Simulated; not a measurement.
## TaSe2: single-point calculation

System: TaSe2 (slab, 3 atoms in the cell).
Method: DFT, PBE, norm-conserving pseudopotentials, the program's default files, scalar-relativistic, no spin polarisation.

It belongs to a series of runs on one base structure; here: norm-conserving files. Figures and captions count atoms from 1; the log counts them from 0 in places.

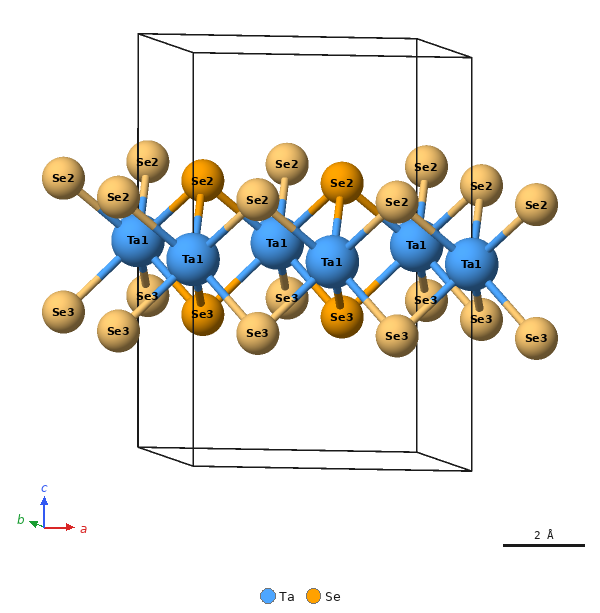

**Figure 1.** The structure (ball-and-stick view of the 2 × 1 repeat of the cell, with the vacuum cut short, seen slightly off an axis; neighbours outside the cell are drawn fainter; atoms are numbered from 1 in the order of the input). An atom can appear more than once, as a periodic image.

## Input
```yaml
crystal:
  lattice:
    - [3.4742561667, 0.0, 0.0]
    - [-1.7371280833, 3.0087940996, 0.0]
    - [0.0, 0.0, 19.3479]
  atoms:
    - { symbol: Ta, position: [0.0, 0.0, 0.5] }
    - { symbol: Se, position: [0.3333333333, 0.6666666667, 0.5865192233] }
    - { symbol: Se, position: [0.3333333333, 0.6666666667, 0.4134807767] }
kpoints:
  mp_grid: { grid: [12, 12, 1] }
scf:
  occupations: { method: fermi_dirac, width: 0.05 }
hamiltonian:
  xc: pbe
  pseudopotentials: { kind: nc }
output:
  forces: true
  stress: true
  eigenvalues: true
efield:
  axis: 3
  amplitude: 0
  dipole_correction: true
```

Launched with:
```bash
dft run input.yaml --threads 1 --pin off --max-ram 3584MiB --backend cpu --events-out ev --progress --plain --runs-dir out
```

## Output
```
Engine: dft, aarch64-unknown-linux-gnu
Pseudopotentials: kind: nc
Pseudopotential: Ta, nc, valence charge 27, recommended cutoff 1000 eV (normal), Ta.nc.paw
Pseudopotential: Se, nc, valence charge 16, recommended cutoff 1170.089609 eV (normal), Se.nc.paw
Functional definition: PBE
  parameter kappa = 0.804
  parameter beta = 0.06672455060314922
  exchange = pbe_x(kappa = kappa, mu = beta*pi^2/3)
  correlation = pbe_c(beta = beta)
Crystal: 3 atoms, lattice volume = 202.250 Å³
Basis set: ecut = 1170.089609 eV, 18431 PW (Γ), exchange–correlation on 80×80×432 points (8 copies of the dense FFT grid, shifted against one another)
Bands: 36, of which v1, the nominal top of the filled ones, is band 30 counted from 1 (29 counted from 0)
Symmetry: 6 space group operations
k-points: 19 of 144 (time reversal used)
Non-local potential: Ta, projectors of the file, l = 0: 2, l = 1: 2, l = 2: 2, l = 3: 2
Non-local potential: Se, projectors of the file, l = 0: 2, l = 1: 2, l = 2: 2
Initial density: superposition of atomic densities (neutral atoms: chi_scale 0, normalization atom)
Initial wavefunctions: pseudopotential atomic-orbital guess
Functional: x = pbe(κ = 0.804, μ = 0.2195149727645171), c = pbe(β = 0.06672455060314922)
iter 1 solved again at ethr=2.13e-3 eV; its pass at ethr=3.10e-3 eV (dr2=1.26e0 eV) is discarded
SCF iter   1: F=—  HF=-14667.767348 eV  |F-HF|=—  |Δ(HF+E_count)|=         —  Δρ=2.17e-2  dr2=1.24e0  ethr=2.13e-3  p=0.000 e·Å  D=9.97e-14 V/Å  ΔV_dip=-0.00 eV  dr2_dipole=4.67e-10  V_vac-E_F(+/−)=6.30/6.30 eV  ⟨swp⟩=1.1  Hψ=4245  notcnv=0
efield: sawtooth ramp at fractional position 0.9500 (placed from the atoms, in the widest stretch of the axis that holds none; the zero of the levels goes with the place), width 0.1000; the density the first Hamiltonian is built on has a dipole p = 0.000 e·Å; the dipole correction subtracts the counter field D = 9.97e-14 V/Å, which shifts the + side's vacuum level by -0.00 eV against the − side's; the planar-averaged density in the ramp window peaks in size at 8.0e-9 e/Å³
preconditioner: auto → LDOS  [metal: Δε(μ)=0.101 eV  Ē_g=15.740 eV  σ=0.050 eV  W_gap=0.46  n_scr=42 (ndim 8)  ℏωp=14.5 eV  f_vac=0.654  D(μ)=2.24/eV (n_scr^D=8)  β→1.0]
SCF iter   2: F=—  HF=-14667.414361 eV  |F-HF|=—  |Δ(HF+E_count)|=   3.53e-1  Δρ=7.23e-3  dr2=1.06e-1  ethr=2.11e-3  p=-0.000 e·Å  D=-1.56e-5 V/Å  ΔV_dip=0.00 eV  dr2_dipole=1.06e-10  V_vac-E_F(+/−)=5.09/5.09 eV  ⟨swp⟩=3.9  Hψ=1465  notcnv=0  defer=15
SCF iter   3: F=—  HF=-14667.406660 eV  |F-HF|=—  |Δ(HF+E_count)|=   7.70e-3  Δρ=2.26e-3  dr2=6.50e-3  ethr=1.79e-4  p=-0.000 e·Å  D=-1.28e-5 V/Å  ΔV_dip=0.00 eV  dr2_dipole=5.71e-10  V_vac-E_F(+/−)=5.41/5.41 eV  ⟨swp⟩=3.2  Hψ=1053  notcnv=0  defer=27
SCF iter   4: F=—  HF=-14667.406793 eV  |F-HF|=—  |Δ(HF+E_count)|=   1.33e-4  Δρ=4.68e-4  dr2=2.57e-4  ethr=1.10e-5  p=0.000 e·Å  D=7.98e-6 V/Å  ΔV_dip=-0.00 eV  dr2_dipole=7.35e-10  V_vac-E_F(+/−)=5.40/5.40 eV  ⟨swp⟩=2.1  Hψ=1021  notcnv=0  defer=28
SCF iter   5: F=—  HF=-14667.406789 eV  |F-HF|=—  |Δ(HF+E_count)|=   3.74e-6  Δρ=1.10e-4  dr2=2.34e-5  ethr=4.36e-7  p=-0.000 e·Å  D=-2.56e-6 V/Å  ΔV_dip=0.00 eV  dr2_dipole=1.08e-10  V_vac-E_F(+/−)=5.40/5.40 eV  ⟨swp⟩=2.2  Hψ=1130  notcnv=0  defer=28
SCF iter   6: F=—  HF=-14667.407221 eV  |F-HF|=—  |Δ(HF+E_count)|=   4.31e-4  Δρ=3.18e-5  dr2=1.41e-6  ethr=3.97e-8  p=0.000 e·Å  D=5.98e-7 V/Å  ΔV_dip=-0.00 eV  dr2_dipole=5.96e-12  V_vac-E_F(+/−)=5.40/5.40 eV  ⟨swp⟩=2.0  Hψ=1135  notcnv=0  defer=28
SCF iter   7: F=-14667.407221 eV  HF=-14667.407221 eV  |F-HF|=9.83e-8  |Δ(HF+E_count)|=   1.45e-7  Δρ=5.64e-6  dr2=5.82e-8  ethr=1.69e-10  p=0.000 e·Å  D=7.68e-8 V/Å  ΔV_dip=-0.00 eV  dr2_dipole=3.63e-14  V_vac-E_F(+/−)=5.40/5.40 eV  ⟨swp⟩=14.0  Hψ=3925  notcnv=0
SCF 1 converged in 7 iterations: F = -14667.407221 eV  dr2 = 5.82e-8
SCF converged after 7 iterations
Free energy (F): -14667.407221 eV
Harris-Foulkes:  -14667.407221 eV  (|F-HF|=9.83e-8)
Internal energy: -14667.387367 eV  (E = F + TS)
E sigma→0 (E₀):  -14667.397294 eV
Entropy (-TS):   -0.019854 eV (-6.618 meV/atom)
Fermi energy:    0.849293 eV
Dipole field:    D = -0.000000 V/Å  (p = -0.000000 e·Å, saw-weighted, corrected)
Work function:   Φ+ = 5.4047 eV   Φ− = 5.4047 eV
Levels:          The Fermi level and band energies are counted from a zero that moves with the ramp; work functions are not
--- Per-component energies (eV) ---
  E_band       = -1603.071577
  E_kinetic    = 7822.987294
  E_local      = -67477.833317  (includes V_loc(G=0)·N_el)
  E_nonlocal   = -4164.965240
  E_hartree    = 31934.245313
  E_xc         = -2657.394645
  E_vxc        = -1651.757788  (∫ρ·V_xc dr)
  E_efield     = 0.000000  (sawtooth field / dipole correction)
  E_vefield    = 0.000000  (∫n·V_field dr)
  E_ewald      = 19875.573228
  E_smearing   = -0.019854  (= −TS)
  E_closure    = 0.000000  (closes the sum)
  Σ components = -14667.407221   (vs F -14667.407221, Δ=0.00e0)
--- Forces (eV/Å), atoms counted from 1 ---
  atom   1  Ta     0.00000000     0.00000000    -0.00000056
  atom   2  Se     0.00000000    -0.00000000     0.02258640
  atom   3  Se     0.00000000    -0.00000000    -0.02258640
  max |Σ_I F_I| component: 5.52e-7 eV/Å
--- Stress (GPa, compression-positive) ---
       -0.007241       0.000000      -0.000000
        0.000000      -0.007241       0.000000
       -0.000000       0.000000       0.060167
  P = ⅓ Tr σ = 0.0152 GPa (0.152 kbar)
--- Band table (eV; the first three rows and the last of 19) ---
  k-point 0: bands = ["-67.2852", "-46.3755", "-46.3755", "-46.3752", "-46.3752", "-46.3407", "-46.3407", "-46.3400", "-46.3400", "-46.3276", "-46.3255", "-33.7547", "-33.6936", "-33.6936", "-19.1875", "-19.1681", "-19.1251", "-19.1178", "-19.1178", "-19.1122", "-19.1122", "-13.1350", "-11.9483", "-4.5327", "-1.1000", "-1.1000", "-0.6930", "-0.0521", "-0.0521", "1.5543", "4.0020", "4.0020", "4.1100", "4.1100", "4.8857", "5.9884"]
  k-point 1: bands = ["-67.2848", "-46.3755", "-46.3754", "-46.3752", "-46.3751", "-46.3408", "-46.3407", "-46.3400", "-46.3400", "-46.3275", "-46.3255", "-33.7521", "-33.7066", "-33.6966", "-19.1868", "-19.1689", "-19.1248", "-19.1179", "-19.1175", "-19.1126", "-19.1123", "-13.0508", "-11.9118", "-4.4188", "-1.4220", "-1.0242", "-0.9292", "-0.2104", "-0.0283", "1.4866", "3.8185", "3.8509", "4.0222", "4.1883", "5.3675", "6.1210"]
  k-point 2: bands = ["-67.2834", "-46.3754", "-46.3753", "-46.3750", "-46.3747", "-46.3408", "-46.3408", "-46.3402", "-46.3400", "-46.3273", "-46.3253", "-33.7448", "-33.7419", "-33.7048", "-19.1846", "-19.1711", "-19.1241", "-19.1182", "-19.1165", "-19.1138", "-19.1125", "-12.8115", "-11.8084", "-4.1018", "-2.1665", "-1.4495", "-0.8185", "-0.5816", "-0.1459", "1.2178", "3.5202", "3.7910", "3.8344", "4.6206", "6.0524", "6.4736"]
  k-point 18: bands = ["-67.2771", "-46.3745", "-46.3740", "-46.3739", "-46.3739", "-46.3416", "-46.3408", "-46.3406", "-46.3405", "-46.3265", "-46.3243", "-33.8382", "-33.8134", "-33.7099", "-19.1813", "-19.1743", "-19.1192", "-19.1187", "-19.1170", "-19.1160", "-19.1141", "-11.4048", "-11.1994", "-3.6891", "-3.6879", "-2.8816", "-2.4401", "-1.8566", "-0.8444", "1.5058", "2.9289", "4.5609", "4.9320", "5.9971", "7.0171", "7.3959"]
```

## Key numbers

| quantity | value |
| --- | --- |
| outcome | converged |
| electrons treated | 59 |
| free energy | −14667.4072 eV |
| Fermi energy | 0.849 eV |
| largest force (length of the vector) | 0.023 eV/Å |
| hardware | 1 thread of Arm Neoverse V1, 24 GiB of memory available, shared host |
| wall time | 47 s |
| peak memory | 0.78 GiB |

Spin–orbit coupling is left out, which matters for Ta.
